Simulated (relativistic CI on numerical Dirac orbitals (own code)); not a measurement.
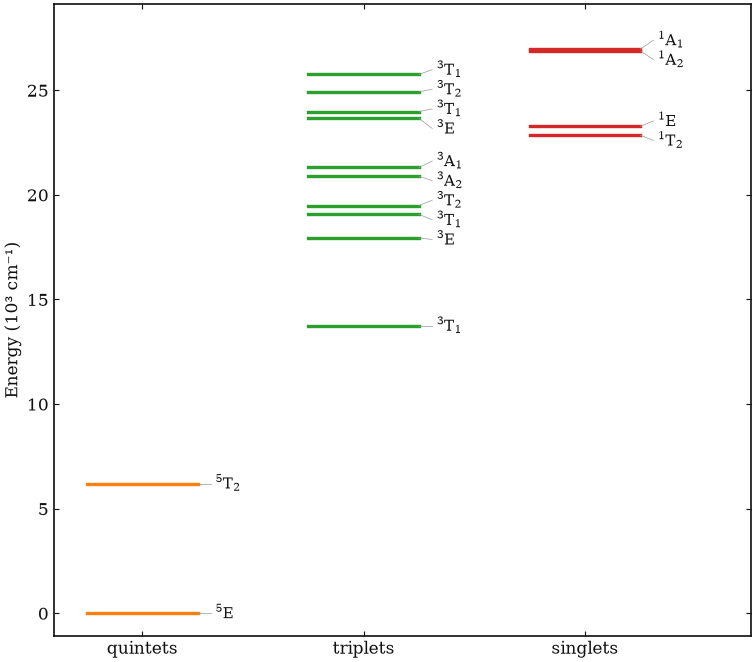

Terms of d⁴ with B = 790 and C = 3,550 cm⁻¹ in a field of Oh symmetry with 10Dq = 6,200 cm⁻¹. Parametric ligand-field model of a d shell (Racah B and C, crystal field, no spin-orbit coupling), computed by exact diagonalisation.

What absorption bands follow from this ladder?

The ground term is ⁵E, high spin, with 1.0 electrons in the e pair. Lowest spin-allowed bands: ⁵T₂ at 6,200 cm⁻¹. Lowest spin-forbidden terms: ³T₁ at 13,700 cm⁻¹ and ³E at 17,900 cm⁻¹.
